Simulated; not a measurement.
Run report: BaHg, single-point calculation

- system: BaHg (2 atoms in the cell)
- method: DFT, PBE, all-electron LAPW, no spin polarisation

Figures and captions count atoms from 1; the log counts them from 0 in places.

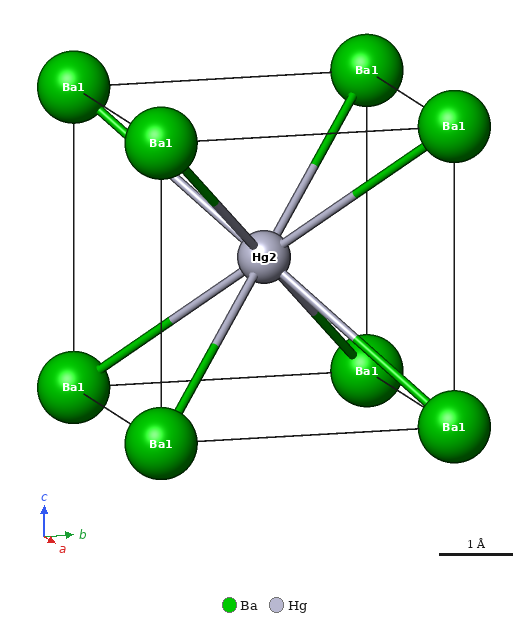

Figure 1. The input geometry (ball-and-stick view of the cell of the calculation, seen slightly off an axis; atoms are numbered from 1 in the order of the input). Near neighbours in the crystal (not all of them lie inside the picture): Ba has 8 Hg at 3.64 Å; Hg has 8 Ba at 3.64 Å.

## Input
```yaml
crystal:
  lattice:
    - [4.2046438237, 0.0, 0.0]
    - [0.0, 4.2046438237, 0.0]
    - [0.0, 0.0, 4.2046438237]
  atoms:
    - { symbol: Ba, position: [0.0, 0.0, 0.0] }
    - { symbol: Hg, position: [0.5, 0.5, 0.5] }
kpoints:
  mp_grid: { grid: [10, 10, 10] }
  band_path:
    path:
      - [0.0, 0.0, 0.0]
      - [0.0, 0.5, 0.0]
      - [0.5, 0.5, 0.0]
      - [0.0, 0.0, 0.0]
      - [0.5, 0.5, 0.5]
      - [0.0, 0.5, 0.0]
      - [0.5, 0.5, 0.5]
      - [0.5, 0.5, 0.0]
    npoints: 14
scf:
  occupations: { method: methfessel_paxton, width: 0.025 }
hamiltonian:
  xc: pbe
  pseudopotentials: { kind: all_electron, lapw: { basis_error: 0.0005 } }
output:
  forces: true
  stress: true
  eigenvalues: true
  populations: true
```

Machine: 1 thread of Arm Neoverse V1, 24 GiB of memory available, shared host.

Launched with:
```bash
dft run input.yaml --threads 1 --pin off --max-ram 2048MiB --backend cpu --events-out ev --progress --plain --runs-dir out
```

## What the program printed
```
Ba: projections on atomic orbitals take those of the free atom 1s2 2s2 2p6 3s2 3p6 3d10 4s2 4p6 4d10 5s2 5p6 6s2, of charge +0.00 (hamiltonian.pseudopotentials.projection_atoms)
Hg: projections on atomic orbitals take those of the free atom 1s2 2s2 2p6 3s2 3p6 3d10 4s2 4p6 4d10 4f14 5s2 5p6 5d10 6s2, of charge +0.00 (hamiltonian.pseudopotentials.projection_atoms)
LAPW: plane waves up to 6.006 Å⁻¹, error target 5.0e-4 eV per atom; small_component_spin mean_spin; Ba in spheres of 1.733 Å, 28 of its electrons in bands, Dirac shells []; Hg in spheres of 1.909 Å, 34 of its electrons in bands, Dirac shells [] (how accurate: hamiltonian.pseudopotentials.lapw.basis_error, Limitations)
Engine: dft, aarch64-unknown-linux-gnu
Pseudopotentials: kind: all_electron
Pseudopotential: Ba, LAPW, valence charge 28, lapw/all_electron/scalar/gaussian/Ba, Koelling and Harmon's equation, gaussian nucleus
Pseudopotential: Hg, LAPW, valence charge 34, lapw/all_electron/scalar/gaussian/Hg, Koelling and Harmon's equation, gaussian nucleus
Functional definition: PBE
  parameter kappa = 0.804
  parameter beta = 0.06672455060314922
  exchange = pbe_x(kappa = kappa, mu = beta*pi^2/3)
  correlation = pbe_c(beta = beta)
Crystal: 2 atoms, lattice volume = 74.334 Å³
Basis set: ecut = 137.43141525006848 eV, 257 PW (Γ), exchange–correlation at level 2
Bands: 38, of which v1, the nominal top of the filled ones, is band 31 counted from 1 (30 counted from 0)
Symmetry: 48 space group operations
Space group: Pm-3m (ITA 221), of the structure as read, at distance tolerance 4.2e-5 Å
k-points: 56 of 1000
Non-local potential: Ba, projectors of the file, none
Non-local potential: Hg, projectors of the file, none
Initial density: superposition of atomic densities (chi_scale 0.1, normalization cell, long waves kept (reshape's long-wave potential 0.00 eV rms))
Initial wavefunctions: plane waves of lowest kinetic energy (no species holds an atomic orbital)
Functional: x = pbe(κ = 0.804, μ = 0.2195149727645171), c = pbe(β = 0.06672455060314922)
iter 1 solved again at ethr=7.40e-5 eV; its pass at ethr=1.00e-1 eV (dr2=4.59e-2 eV) is discarded
SCF iter   1: F=—  HF=-755203.442924 eV  |F-HF|=—  |Δ(HF+E_count)|=         —  Δρ=5.94e-3  dr2=4.59e-2  ethr=7.40e-5  ⟨swp⟩=3.1  Hψ=13764  notcnv=0
preconditioner: auto → Kerker (q_TF=auto, 2.647 Å⁻¹)  [metal: Δε(μ)=0.004 eV  Ē_g=11.028 eV  σ=0.025 eV  W_gap=0.14  n_scr=26 (ndim 8)  ℏωp=19.3 eV  f_vac=0.000  D(μ)=5.00/eV (n_scr^D=56)]
SCF iter   2: F=—  HF=-755203.253791 eV  |F-HF|=—  |Δ(HF+E_count)|=   1.89e-1  S|Δr|=    0.00e0  Δρ=2.76e-3  dr2=7.46e-3  ethr=7.40e-5  ⟨swp⟩=3.0  Hψ=7656  notcnv=0
SCF iter   3: F=—  HF=-755203.219813 eV  |F-HF|=—  |Δ(HF+E_count)|=   3.40e-2  S|Δr|=    0.00e0  Δρ=2.34e-3  dr2=4.79e-3  ethr=1.20e-5  ⟨swp⟩=2.8  Hψ=7026  notcnv=0
SCF iter   4: F=—  HF=-755203.222233 eV  |F-HF|=—  |Δ(HF+E_count)|=   2.42e-3  S|Δr|=    0.00e0  Δρ=1.53e-3  dr2=2.22e-3  ethr=7.73e-6  ⟨swp⟩=2.7  Hψ=7057  notcnv=0
SCF iter   5: F=—  HF=-755203.224255 eV  |F-HF|=—  |Δ(HF+E_count)|=   2.02e-3  S|Δr|=    0.00e0  Δρ=6.32e-4  dr2=4.35e-4  ethr=3.58e-6  ⟨swp⟩=2.9  Hψ=7128  notcnv=0
iter 6 solved again at ethr=2.02e-8 eV; its pass at ethr=7.02e-7 eV (dr2=1.25e-5 eV) is discarded
SCF iter   6: F=—  HF=-755203.224618 eV  |F-HF|=—  |Δ(HF+E_count)|=   3.63e-4  S|Δr|=    0.00e0  Δρ=9.91e-5  dr2=1.25e-5  ethr=2.02e-8  ⟨swp⟩=2.0  Hψ=11380  notcnv=0
SCF iter   7: F=—  HF=-755203.224623 eV  |F-HF|=—  |Δ(HF+E_count)|=   4.82e-6  S|Δr|=    0.00e0  Δρ=3.64e-5  dr2=2.65e-6  ethr=2.02e-8  ⟨swp⟩=3.0  Hψ=6995  notcnv=0
SCF iter   8: F=—  HF=-755203.224621 eV  |F-HF|=—  |Δ(HF+E_count)|=   1.77e-6  S|Δr|=    0.00e0  Δρ=2.79e-5  dr2=1.48e-6  ethr=4.28e-9  ⟨swp⟩=2.0  Hψ=6835  notcnv=0
SCF iter   9: F=—  HF=-755203.224621 eV  |F-HF|=—  |Δ(HF+E_count)|=   2.99e-7  S|Δr|=    0.00e0  Δρ=1.04e-5  dr2=2.77e-7  ethr=2.39e-9  ⟨swp⟩=2.0  Hψ=6836  notcnv=0
SCF iter  10: F=-755203.224621 eV  HF=-755203.224621 eV  |F-HF|=4.66e-10  |Δ(HF+E_count)|=   1.65e-7  S|Δr|=    0.00e0  Δρ=3.52e-6  dr2=2.14e-8  ethr=4.47e-10  ⟨swp⟩=2.1  Hψ=6841  notcnv=0
SCF 1 converged in 10 iterations: F = -755203.224621 eV  dr2 = 2.14e-8
```

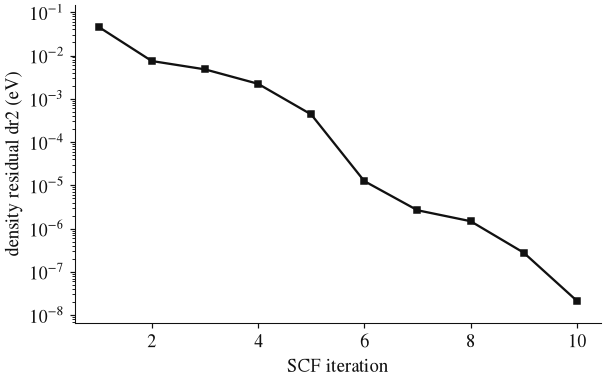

Figure 2. Convergence of the self-consistent field: density residual dr2 against the SCF iteration. The residual falls at every step.

```
NSCF: frozen V_eff on 99 k-points
SCF converged after 10 iterations
Stability not checked: this state was not tested for a lower state beside it, because cold or Methfessel-Paxton smearing, or corrected tetrahedra, fill the levels in a way that the test cannot read (fill_not_monotonic; see scf.lower_state_search)
Free energy (F): -755203.224621 eV
Harris-Foulkes:  -755203.224621 eV  (|F-HF|=4.66e-10)
Internal energy: -755203.224412 eV  (E = F + TS)
E sigma→0 (E₀):  -755203.224569 eV
Entropy (-TS):   -0.000209 eV (-0.104 meV/atom)
Fermi energy:    12.471115 eV
--- Per-component energies (eV) ---
  E_band       = -3734.912957
  E_kinetic    = 846609.187557
  E_xc         = -15528.878646
  E_electrostatic = -1586283.533323  (all electrons and nuclei)
  E_smearing   = -0.000209  (= −TS)
  E_closure    = 0.000000  (closes the sum)
  E_atoms      = -755200.072481  (free atoms, spherical and without spin; not in F)
  Σ components = -755203.224621   (vs F -755203.224621, Δ=0.00e0)
  Basis errors (estimates in eV, not in F): energy 1.6e-4 per atom: plane waves 1.4e-4 (7.1e-5 summed), levels above the bands 0.0e0, relativity 6.3e-9, radial functions 2.0e-5, core shells 3.4e-10; eigenvalues (radial functions only) 2.4e-6; not estimated: angular momenta, meshes, grids; target (lapw.basis_error) 5.0e-4; muffin-tin radii Ba 1.733 Å, Hg 1.909 Å
--- Forces (eV/Å), atoms counted from 1 ---
  atom   1  Ba    -0.00000000     0.00000000     0.00000000
  atom   2  Hg     0.00000000    -0.00000000    -0.00000000
  max |Σ_I F_I| component: 1.02e-30 eV/Å
--- Stress (GPa, compression-positive) ---
       -0.017845       0.000000       0.000000
        0.000000      -0.017845       0.000000
        0.000000       0.000000      -0.017845
  P = ⅓ Tr σ = -0.0178 GPa (-0.178 kbar)
--- Band table (eV; the first three rows and the last of 56) ---
  k-point 0: bands = ["-225.9296", "-163.0482", "-163.0482", "-163.0482", "-102.6941", "-80.6977", "-80.6951", "-80.6951", "-80.6951", "-80.6930", "-80.6930", "-80.6930", "-71.8286", "-71.8286", "-71.8234", "-71.8234", "-71.8234", "-51.1140", "-51.1140", "-51.1140", "-15.9984", "-1.0242", "-1.0242", "-1.0242", "5.3071", "5.3071", "5.5121", "5.5121", "5.5121", "6.4285", "13.3192", "13.3192", "16.0636", "16.0636", "16.0636", "17.1842", "17.1842", "17.1842"]
  k-point 1: bands = ["-225.9296", "-163.0482", "-163.0482", "-163.0482", "-102.6941", "-80.6977", "-80.6951", "-80.6951", "-80.6951", "-80.6930", "-80.6930", "-80.6930", "-71.8286", "-71.8286", "-71.8234", "-71.8234", "-71.8234", "-51.1140", "-51.1140", "-51.1140", "-15.9955", "-1.0769", "-1.0211", "-1.0211", "5.3113", "5.3314", "5.5115", "5.5115", "5.5138", "6.5464", "13.2839", "13.3326", "15.5857", "15.6604", "15.6604", "17.1781", "17.5700", "17.5700"]
  k-point 2: bands = ["-225.9296", "-163.0482", "-163.0482", "-163.0482", "-102.6941", "-80.6977", "-80.6951", "-80.6951", "-80.6951", "-80.6930", "-80.6930", "-80.6930", "-71.8286", "-71.8286", "-71.8234", "-71.8234", "-71.8234", "-51.1141", "-51.1140", "-51.1140", "-15.9877", "-1.2105", "-1.0130", "-1.0130", "5.3224", "5.3943", "5.5101", "5.5101", "5.5180", "6.8797", "12.8400", "13.3691", "15.0377", "15.0377", "15.3585", "17.1623", "18.1398", "18.1398"]
  k-point 55: bands = ["-225.9296", "-163.0482", "-163.0482", "-163.0482", "-102.6941", "-80.6977", "-80.6951", "-80.6951", "-80.6951", "-80.6930", "-80.6930", "-80.6930", "-71.8285", "-71.8285", "-71.8234", "-71.8234", "-71.8234", "-51.1142", "-51.1142", "-51.1142", "-15.9096", "-1.3740", "-1.3740", "-1.3740", "5.4890", "5.4890", "5.4890", "5.6922", "5.6922", "9.4663", "11.3441", "11.3441", "11.3441", "17.8747", "17.8747", "17.8747", "18.5631", "18.5631"]
--- Löwdin populations: 2 sites ---
  site symbol       q [e]
     0     Ba     55.1456
     1     Hg     79.7392
  spilling = 0.008201 (of n_electrons = 136.000000)
```

## File populations.tsv
```
# site	symbol	l	j	q
# orbitals = lowdin
# n_electrons = 136.000000
# spilling = 0.008201
# projection_atom_Ba: 1s2 2s2 2p6 3s2 3p6 3d10 4s2 4p6 4d10 5s2 5p6 6s2
# projection_atom_Hg: 1s2 2s2 2p6 3s2 3p6 3d10 4s2 4p6 4d10 4f14 5s2 5p6 5d10 6s2
0	Ba	0_1S	-	2.000000
0	Ba	0_2S	-	1.999995
0	Ba	0_3S	-	1.999935
0	Ba	0_4S	-	1.999267
0	Ba	0_5S	-	1.988491
0	Ba	0_6S	-	1.167851
0	Ba	1_2P	-	6.000000
0	Ba	1_3P	-	5.999999
0	Ba	1_4P	-	5.999958
0	Ba	1_5P	-	5.990062
0	Ba	2_3D	-	10.000000
0	Ba	2_4D	-	9.999992
1	Hg	0_1S	-	2.000000
1	Hg	0_2S	-	1.999997
1	Hg	0_3S	-	1.999962
1	Hg	0_4S	-	1.999635
1	Hg	0_5S	-	1.995508
1	Hg	0_6S	-	1.769206
1	Hg	1_2P	-	6.000000
1	Hg	1_3P	-	6.000000
1	Hg	1_4P	-	5.999989
1	Hg	1_5P	-	5.999014
1	Hg	2_3D	-	10.000000
1	Hg	2_4D	-	9.999999
1	Hg	2_5D	-	9.975845
1	Hg	3_4F	-	14.000000
```

## Results in brief

```csv
quantity,value
outcome,converged
space group (tolerance 0.01 Å),Pm-3m (221)
electrons in bands (core shells apart),62
free energy,−755203.2246 eV
Fermi energy,12.471 eV
pressure,−0.02 GPa
largest force (length of the vector),under 0.001 eV/Å
wall time,33 s
peak memory,0.39 GiB
```

## Remarks

Settings chosen away from the usual ones: scf.occupations.method = "methfessel_paxton", scf.occupations.width = 0.025. Spin–orbit coupling is left out, which matters for Hg.
